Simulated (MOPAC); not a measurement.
C$_{7}$H$_{16}$: geometry relaxation (part 1 of 2)

The run: geometry relaxation of C$_{7}$H$_{16}$, SMILES CCCCCCC. Method and program: PM3, closed shell (MOPAC 23.2.5).

The atoms were displaced at random from an optimised geometry.

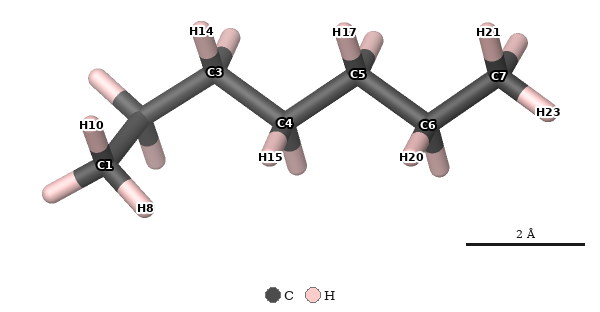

Figure 1. The starting structure (stick view, seen at a tilt; atoms are numbered from 1 in the order of the input).

Input (mol.mop):
```
PRECISE GRADIENTS SINGLET DISP GNORM=0.02 CYCLES=300 PM3 AUX(PRECISION=6) T=10M THREADS=1
optimise of C7H16

C      0.724542 +1     3.226310 +1     0.212777 +1
C      0.788059 +1     2.237976 +1     1.375906 +1
C     -0.067449 +1     0.996096 +1     1.224121 +1
C      0.327084 +1     0.090719 +1     0.043435 +1
C     -0.549121 +1    -1.159994 +1    -0.055825 +1
C     -0.135216 +1    -2.081263 +1    -1.207865 +1
C     -1.002545 +1    -3.298681 +1    -1.285970 +1
H      1.053461 +1     2.792315 +1    -0.719788 +1
H      1.312445 +1     4.111216 +1     0.393175 +1
H     -0.298612 +1     3.543706 +1     0.059023 +1
H      1.854626 +1     1.924895 +1     1.508779 +1
H      0.527894 +1     2.743104 +1     2.302551 +1
H     -0.003997 +1     0.445418 +1     2.146324 +1
H     -1.110657 +1     1.295256 +1     1.104926 +1
H      0.230569 +1     0.643351 +1    -0.912392 +1
H      1.380514 +1    -0.180046 +1     0.149317 +1
H     -1.571063 +1    -0.879112 +1    -0.134450 +1
H     -0.442986 +1    -1.723917 +1     0.896284 +1
H      0.894857 +1    -2.328824 +1    -1.128276 +1
H     -0.252662 +1    -1.505329 +1    -2.127287 +1
H     -2.068016 +1    -3.052660 +1    -1.380605 +1
H     -0.911356 +1    -3.910104 +1    -0.374876 +1
H     -0.713019 +1    -3.938224 +1    -2.113652 +1
```

Machine: 1 thread of Arm Neoverse V1, 24 GiB of memory available, shared host.

Command:
```bash
mopac mol.mop
```

What the program printed:
```
MOPAC v23.2.5
PM3 CALCULATION RESULTS

 *  PM3        - The PM3 Hamiltonian to be used
 *  SINGLET    - SPIN STATE DEFINED AS A SINGLET
 *  PRECISE    - TIGHTER CRITERIA TO BE USED
 *  THREADS=1  - MULTI-THREADING NOT USED
 *  CYCLES=    - DO A MAXIMUM OF 300 STEPS
 *  GNORM      - EXIT WHEN GRADIENT NORM DROPS BELOW 0.020
 *  AUX        - OUTPUT AUXILIARY INFORMATION
 *  GRADIENTS  - ALL GRADIENTS TO BE PRINTED
 *  DISP       - PRINT DISPERSION AND HYDROGEN BOND ENERGIES
PRECISE GRADIENTS SINGLET DISP GNORM=0.02 CYCLES=300 PM3 AUX(PRECISION=6) T=10M THREADS=1
 optimise of C7H16

   ATOM   CHEMICAL          X               Y               Z
  NUMBER   SYMBOL      (ANGSTROMS)     (ANGSTROMS)     (ANGSTROMS)

     1       C          0.72454200  *   3.22631000  *   0.21277700  *
     2       C          0.78805900  *   2.23797600  *   1.37590600  *
     3       C         -0.06744900  *   0.99609600  *   1.22412100  *
     4       C          0.32708400  *   0.09071900  *   0.04343500  *
     5       C         -0.54912100  *  -1.15999400  *  -0.05582500  *
     6       C         -0.13521600  *  -2.08126300  *  -1.20786500  *
     7       C         -1.00254500  *  -3.29868100  *  -1.28597000  *
     8       H          1.05346100  *   2.79231500  *  -0.71978800  *
     9       H          1.31244500  *   4.11121600  *   0.39317500  *
    10       H         -0.29861200  *   3.54370600  *   0.05902300  *
    11       H          1.85462600  *   1.92489500  *   1.50877900  *
    12       H          0.52789400  *   2.74310400  *   2.30255100  *
    13       H         -0.00399700  *   0.44541800  *   2.14632400  *
    14       H         -1.11065700  *   1.29525600  *   1.10492600  *
    15       H          0.23056900  *   0.64335100  *  -0.91239200  *
    16       H          1.38051400  *  -0.18004600  *   0.14931700  *
    17       H         -1.57106300  *  -0.87911200  *  -0.13445000  *
    18       H         -0.44298600  *  -1.72391700  *   0.89628400  *
    19       H          0.89485700  *  -2.32882400  *  -1.12827600  *
    20       H         -0.25266200  *  -1.50532900  *  -2.12728700  *
    21       H         -2.06801600  *  -3.05266000  *  -1.38060500  *
    22       H         -0.91135600  *  -3.91010400  *  -0.37487600  *
    23       H         -0.71301900  *  -3.93822400  *  -2.11365200  *

          CARTESIAN COORDINATES

    NO.       ATOM           X           Y           Z

     1         C          0.7245      3.2263      0.2128
     2         C          0.7881      2.2380      1.3759
     3         C         -0.0674      0.9961      1.2241
     4         C          0.3271      0.0907      0.0434
     5         C         -0.5491     -1.1600     -0.0558
     6         C         -0.1352     -2.0813     -1.2079
     7         C         -1.0025     -3.2987     -1.2860
     8         H          1.0535      2.7923     -0.7198
     9         H          1.3124      4.1112      0.3932
    10         H         -0.2986      3.5437      0.0590
    11         H          1.8546      1.9249      1.5088
    12         H          0.5279      2.7431      2.3026
    13         H         -0.0040      0.4454      2.1463
    14         H         -1.1107      1.2953      1.1049
    15         H          0.2306      0.6434     -0.9124
    16         H          1.3805     -0.1800      0.1493
    17         H         -1.5711     -0.8791     -0.1345
    18         H         -0.4430     -1.7239      0.8963
    19         H          0.8949     -2.3288     -1.1283
    20         H         -0.2527     -1.5053     -2.1273
    21         H         -2.0680     -3.0527     -1.3806
    22         H         -0.9114     -3.9101     -0.3749
    23         H         -0.7130     -3.9382     -2.1137

           Empirical Formula: C7 H16  =    23 atoms

      MOLECULAR POINT GROUP   :   C1

 SINGLET STATE CALCULATION

      RHF CALCULATION, NO. OF DOUBLY OCCUPIED LEVELS = 22

          Geometry optimization using EF

          DIAGONAL MATRIX USED AS START HESSIAN
```

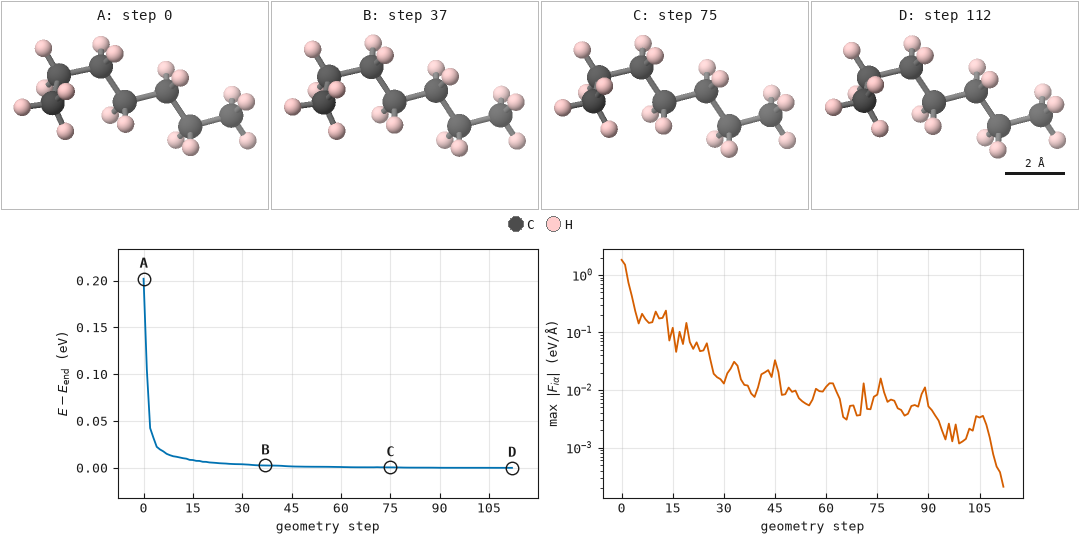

Figure 2. Frames of the relaxation (ball-and-stick view, seen at a tilt) above the curves, on which the letters mark them (steps are counted from 0).

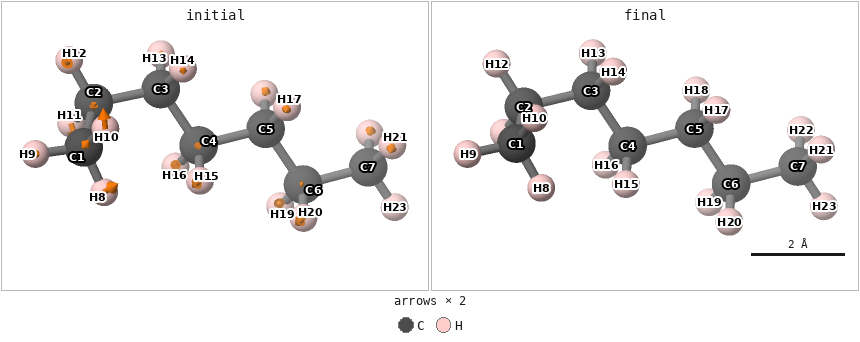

Figure 3. Before (left) and after (right) the relaxation, at one scale (ball-and-stick view, seen at a tilt). The orange arrows give the displacements, magnified 2 times. H8 moves most after the best rigid fit: 0.26 Å. Largest moves by element: H 0.26 Å, C 0.12 Å. Among the contacts that change: C5–H17 1.063 → 1.109 Å, C3–H13 1.076 → 1.108 Å, C2–H12 1.087 → 1.108 Å, C3–C4 1.539 → 1.521 Å. Among the angles that change: C5–C6–H20 106.7° → 109.9°, C1–C2–C3 115.5° → 112.7°, C5–C4–H15 107.6° → 109.9°. The energy falls by 0.202 eV in 112 geometry steps. The largest force component goes from 1.8 to 0.00021 eV/Å. (Atoms are counted from 1 in the order of the input.)

```
 CYCLE:     1 TIME:   0.008 TIME LEFT: 10.00M  GRAD.:   109.923 HEAT: -40.23917
 CYCLE:     2 TIME:   0.008 TIME LEFT: 10.00M  GRAD.:    74.999 HEAT: -42.48475
 CYCLE:     3 TIME:   0.008 TIME LEFT: 10.00M  GRAD.:    34.907 HEAT: -43.91808
 CYCLE:     4 TIME:   0.008 TIME LEFT: 10.00M  GRAD.:    27.614 HEAT: -44.15613
 CYCLE:     5 TIME:   0.008 TIME LEFT: 10.00M  GRAD.:    13.576 HEAT: -44.37877
 CYCLE:     6 TIME:   0.008 TIME LEFT: 10.00M  GRAD.:     9.773 HEAT: -44.44423
 CYCLE:     7 TIME:   0.008 TIME LEFT: 10.00M  GRAD.:    12.847 HEAT: -44.49079
 CYCLE:     8 TIME:   0.000 TIME LEFT: 10.00M  GRAD.:    11.871 HEAT: -44.55106
 CYCLE:     9 TIME:   0.008 TIME LEFT: 10.00M  GRAD.:    10.280 HEAT: -44.58448
 CYCLE:    10 TIME:   0.008 TIME LEFT: 10.00M  GRAD.:     9.591 HEAT: -44.61107
[... 93 lines of further cycles ...]
 CYCLE:   104 TIME:   0.008 TIME LEFT:  9.99M  GRAD.:     0.127 HEAT: -44.89558
 CYCLE:   105 TIME:   0.000 TIME LEFT:  9.99M  GRAD.:     0.222 HEAT: -44.89571
 CYCLE:   106 TIME:   0.008 TIME LEFT:  9.99M  GRAD.:     0.237 HEAT: -44.89582
 CYCLE:   107 TIME:   0.000 TIME LEFT:  9.99M  GRAD.:     0.264 HEAT: -44.89613
 CYCLE:   108 TIME:   0.008 TIME LEFT:  9.99M  GRAD.:     0.182 HEAT: -44.89625
 CYCLE:   109 TIME:   0.008 TIME LEFT:  9.99M  GRAD.:     0.096 HEAT: -44.89639
 CYCLE:   110 TIME:   0.000 TIME LEFT:  9.99M  GRAD.:     0.048 HEAT: -44.89642
 CYCLE:   111 TIME:   0.008 TIME LEFT:  9.99M  GRAD.:     0.033 HEAT: -44.89643
 CYCLE:   112 TIME:   0.000 TIME LEFT:  9.99M  GRAD.:     0.024 HEAT: -44.89644
 CYCLE:   113 TIME:   0.008 TIME LEFT:  9.99M  GRAD.:     0.015 HEAT: -44.89644

     GRADIENT =  0.01511 IS LESS THAN CUTOFF =  0.02000

 -------------------------------------------------------------------------------
 PRECISE GRADIENTS SINGLET DISP GNORM=0.02 CYCLES=300 PM3 AUX(PRECISION=6) T=10M THREADS=1
 optimise of C7H16

     GEOMETRY OPTIMISED USING EIGENVECTOR FOLLOWING (EF).
     SCF FIELD WAS ACHIEVED

                              PM3 CALCULATION

          FINAL HEAT OF FORMATION =        -44.89644 KCAL/MOL =    -187.84669 KJ/MOL

          TOTAL ENERGY            =     -24853.56529 KCAL/MOL = ELECTRONIC ENERGY + CORE-CORE REPULSION
          ENERGY OF ATOMS         =      24808.66886 KCAL/MOL
                              SUM =        -44.89644 KCAL/MOL
          DISPERSION ENERGY       =          0.00000 KCAL/MOL
                              SUM =        -44.89644 KCAL/MOL = FINAL HEAT OF FORMATION

          TOTAL ENERGY            =      -1077.75260 EV
          ELECTRONIC ENERGY       =      -5387.20665 EV
          CORE-CORE REPULSION     =       4309.45406 EV
          COSMO AREA              =        174.24 SQUARE ANGSTROMS
          COSMO VOLUME            =        165.65 CUBIC ANGSTROMS

          GRADIENT NORM           =          0.01511          =       0.00315 PER ATOM
          IONIZATION POTENTIAL    =         11.206400 EV
          HOMO LUMO ENERGIES (EV) =        -11.206  3.344
          NO. OF FILLED LEVELS    =         22
          MOLECULAR WEIGHT        =        100.2034         POINT GROUP:  C1

          MOLECULAR DIMENSIONS (Angstroms)

            Atom       Atom       Distance
            H    23    H     9     8.63510
            H    20    H    13     3.58552
            H    10    H    11     2.81873

          SCF CALCULATIONS        =        121

          WALL-CLOCK TIME         =      0.563 SECONDS
          COMPUTATION TIME        =      0.552 SECONDS

       FINAL  POINT  AND  DERIVATIVES

   PARAMETER     ATOM    TYPE            VALUE        GRADIENT
      1          1  C    CARTESIAN X     0.614936     -0.001955  KCAL/ANGSTROM
      2          1  C    CARTESIAN Y     3.230664      0.000449  KCAL/ANGSTROM
      3          1  C    CARTESIAN Z     0.238471      0.001061  KCAL/ANGSTROM
      4          2  C    CARTESIAN X     0.849709     -0.000129  KCAL/ANGSTROM
      5          2  C    CARTESIAN Y     2.204472      0.001253  KCAL/ANGSTROM
      6          2  C    CARTESIAN Z     1.324612      0.000406  KCAL/ANGSTROM
      7          3  C    CARTESIAN X    -0.055875      0.000022  KCAL/ANGSTROM
      8          3  C    CARTESIAN Y     0.989430      0.000958  KCAL/ANGSTROM
      9          3  C    CARTESIAN Z     1.189972      0.000402  KCAL/ANGSTROM
     10          4  C    CARTESIAN X     0.378666     -0.000142  KCAL/ANGSTROM
     11          4  C    CARTESIAN Y     0.062958      0.000271  KCAL/ANGSTROM
     12          4  C    CARTESIAN Z     0.065202      0.000325  KCAL/ANGSTROM
     13          5  C    CARTESIAN X    -0.543299     -0.002345  KCAL/ANGSTROM
     14          5  C    CARTESIAN Y    -1.140384      0.001756  KCAL/ANGSTROM
     15          5  C    CARTESIAN Z    -0.046792     -0.001485  KCAL/ANGSTROM
     16          6  C    CARTESIAN X    -0.108645     -0.000991  KCAL/ANGSTROM
     17          6  C    CARTESIAN Y    -2.069700     -0.000027  KCAL/ANGSTROM
     18          6  C    CARTESIAN Z    -1.168838      0.001179  KCAL/ANGSTROM
     19          7  C    CARTESIAN X    -1.025157      0.001148  KCAL/ANGSTROM
     20          7  C    CARTESIAN Y    -3.266826     -0.000884  KCAL/ANGSTROM
     21          7  C    CARTESIAN Z    -1.282885     -0.001767  KCAL/ANGSTROM
     22          8  H    CARTESIAN X     0.809756     -0.001520  KCAL/ANGSTROM
     23          8  H    CARTESIAN Y     2.818520     -0.003321  KCAL/ANGSTROM
     24          8  H    CARTESIAN Z    -0.761282      0.000149  KCAL/ANGSTROM
     25          9  H    CARTESIAN X     1.270185     -0.000323  KCAL/ANGSTROM
     26          9  H    CARTESIAN Y     4.101811      0.001564  KCAL/ANGSTROM
     27          9  H    CARTESIAN Z     0.366120     -0.000315  KCAL/ANGSTROM
     28         10  H    CARTESIAN X    -0.420978      0.001205  KCAL/ANGSTROM
     29         10  H    CARTESIAN Y     3.595337      0.003761  KCAL/ANGSTROM
     30         10  H    CARTESIAN Z     0.242889      0.002321  KCAL/ANGSTROM
     31         11  H    CARTESIAN X     1.911349      0.000589  KCAL/ANGSTROM
     32         11  H    CARTESIAN Y     1.886312      0.000157  KCAL/ANGSTROM
     33         11  H    CARTESIAN Z     1.321360     -0.002370  KCAL/ANGSTROM
     34         12  H    CARTESIAN X     0.683519      0.003057  KCAL/ANGSTROM
     35         12  H    CARTESIAN Y     2.674194     -0.001704  KCAL/ANGSTROM
     36         12  H    CARTESIAN Z     2.314294      0.000066  KCAL/ANGSTROM
     37         13  H    CARTESIAN X    -0.062888     -0.000482  KCAL/ANGSTROM
     38         13  H    CARTESIAN Y     0.427974     -0.001544  KCAL/ANGSTROM
     39         13  H    CARTESIAN Z     2.145737     -0.001044  KCAL/ANGSTROM
     40         14  H    CARTESIAN X    -1.103305      0.000560  KCAL/ANGSTROM
     41         14  H    CARTESIAN Y     1.315226     -0.000634  KCAL/ANGSTROM
     42         14  H    CARTESIAN Z     1.028544      0.000257  KCAL/ANGSTROM
     43         15  H    CARTESIAN X     0.397469      0.000488  KCAL/ANGSTROM
     44         15  H    CARTESIAN Y     0.615744     -0.003486  KCAL/ANGSTROM
     45         15  H    CARTESIAN Z    -0.896445     -0.001531  KCAL/ANGSTROM
     46         16  H    CARTESIAN X     1.421708      0.003420  KCAL/ANGSTROM
     47         16  H    CARTESIAN Y    -0.273502      0.003094  KCAL/ANGSTROM
     48         16  H    CARTESIAN Z     0.233569      0.000880  KCAL/ANGSTROM
     49         17  H    CARTESIAN X    -1.586060     -0.001956  KCAL/ANGSTROM
     50         17  H    CARTESIAN Y    -0.804641      0.001888  KCAL/ANGSTROM
     51         17  H    CARTESIAN Z    -0.217740     -0.000558  KCAL/ANGSTROM
     52         18  H    CARTESIAN X    -0.563961     -0.000559  KCAL/ANGSTROM
     53         18  H    CARTESIAN Y    -1.693343     -0.002804  KCAL/ANGSTROM
     54         18  H    CARTESIAN Z     0.914022      0.000261  KCAL/ANGSTROM
     55         19  H    CARTESIAN X     0.933368     -0.004623  KCAL/ANGSTROM
     56         19  H    CARTESIAN Y    -2.405823      0.000599  KCAL/ANGSTROM
     57         19  H    CARTESIAN Z    -0.997091      0.002812  KCAL/ANGSTROM
     58         20  H    CARTESIAN X    -0.087251      0.001436  KCAL/ANGSTROM
     59         20  H    CARTESIAN Y    -1.516612     -0.000497  KCAL/ANGSTROM
     60         20  H    CARTESIAN Z    -2.129003     -0.001034  KCAL/ANGSTROM
     61         21  H    CARTESIAN X    -2.060492      0.004813  KCAL/ANGSTROM
     62         21  H    CARTESIAN Y    -2.965869      0.002238  KCAL/ANGSTROM
     63         21  H    CARTESIAN Z    -1.491537     -0.003183  KCAL/ANGSTROM
     64         22  H    CARTESIAN X    -1.038243     -0.000113  KCAL/ANGSTROM
     65         22  H    CARTESIAN Y    -3.856668     -0.000159  KCAL/ANGSTROM
     66         22  H    CARTESIAN Z    -0.356628      0.000670  KCAL/ANGSTROM
     67         23  H    CARTESIAN X    -0.708415     -0.001599  KCAL/ANGSTROM
     68         23  H    CARTESIAN Y    -3.935720     -0.002928  KCAL/ANGSTROM
     69         23  H    CARTESIAN Z    -2.093198      0.002499  KCAL/ANGSTROM

   ATOM   CHEMICAL          X               Y               Z
  NUMBER   SYMBOL      (ANGSTROMS)     (ANGSTROMS)     (ANGSTROMS)

     1       C          0.61493627  *   3.23066371  *   0.23847115  *
     2       C          0.84970899  *   2.20447174  *   1.32461227  *
     3       C         -0.05587540  *   0.98943039  *   1.18997182  *
     4       C          0.37866644  *   0.06295806  *   0.06520240  *
     5       C         -0.54329866  *  -1.14038431  *  -0.04679179  *
     6       C         -0.10864547  *  -2.06969978  *  -1.16883825  *
     7       C         -1.02515695  *  -3.26682566  *  -1.28288539  *
     8       H          0.80975588  *   2.81851982  *  -0.76128230  *
     9       H          1.27018468  *   4.10181122  *   0.36612037  *
    10       H         -0.42097757  *   3.59533704  *   0.24288936  *
    11       H          1.91134860  *   1.88631220  *   1.32135959  *
    12       H          0.68351902  *   2.67419400  *   2.31429443  *
    13       H         -0.06288850  *   0.42797434  *   2.14573745  *
    14       H         -1.10330511  *   1.31522551  *   1.02854411  *
    15       H          0.39746900  *   0.61574365  *  -0.89644529  *
    16       H          1.42170843  *  -0.27350247  *   0.23356885  *
    17       H         -1.58605982  *  -0.80464128  *  -0.21774013  *
    18       H         -0.56396073  *  -1.69334307  *   0.91402214  *
    19       H          0.93336780  *  -2.40582286  *  -0.99709082  *
    20       H         -0.08725131  *  -1.51661172  *  -2.12900257  *
    21       H         -2.06049161  *  -2.96586890  *  -1.49153650  *
    22       H         -1.03824272  *  -3.85666774  *  -0.35662775  *
    23       H         -0.70841518  *  -3.93572010  *  -2.09319838  *

                             CARTESIAN COORDINATES

   1    C        0.614936271     3.230663706     0.238471150
   2    C        0.849708992     2.204471743     1.324612270
   3    C       -0.055875405     0.989430394     1.189971819
   4    C        0.378666435     0.062958065     0.065202399
   5    C       -0.543298662    -1.140384308    -0.046791793
   6    C       -0.108645473    -2.069699778    -1.168838247
   7    C       -1.025156951    -3.266825662    -1.282885391
   8    H        0.809755881     2.818519821    -0.761282297
   9    H        1.270184677     4.101811218     0.366120367
  10    H       -0.420977567     3.595337042     0.242889357
  11    H        1.911348600     1.886312201     1.321359590
  12    H        0.683519022     2.674193998     2.314294429
  13    H       -0.062888497     0.427974343     2.145737446
  14    H       -1.103305114     1.315225513     1.028544112
  15    H        0.397468999     0.615743653    -0.896445285
  16    H        1.421708432    -0.273502474     0.233568847
  17    H       -1.586059825    -0.804641281    -0.217740127
  18    H       -0.563960728    -1.693343073     0.914022144
  19    H        0.933367800    -2.405822859    -0.997090820
  20    H       -0.087251309    -1.516611724    -2.129002572
  21    H       -2.060491610    -2.965868901    -1.491536503
  22    H       -1.038242716    -3.856667738    -0.356627754
  23    H       -0.708415176    -3.935720096    -2.093198377

           Empirical Formula: C7 H16  =    23 atoms

      MOLECULAR POINT GROUP   :   C1

                  EIGENVALUES
 -39.72979 -35.72641 -30.42021 -25.89671 -22.48211 -21.04449 -20.06963 -16.87215
 -15.91729 -15.58884 -15.07076 -14.32064 -14.16576 -13.75614 -13.01520 -12.72904
 -12.45468 -12.24940 -11.95718 -11.57678 -11.50307 -11.20640   3.34416   3.60598
   3.75138   3.84751   3.94069   3.98293   4.04008   4.09204   4.10879   4.17421
   4.24413   4.39102   4.47067   4.62291   4.66319   4.78433   4.97800   5.00448
   5.02717   5.19137   5.25674   5.27931

              NET ATOMIC CHARGES AND DIPOLE CONTRIBUTIONS
```
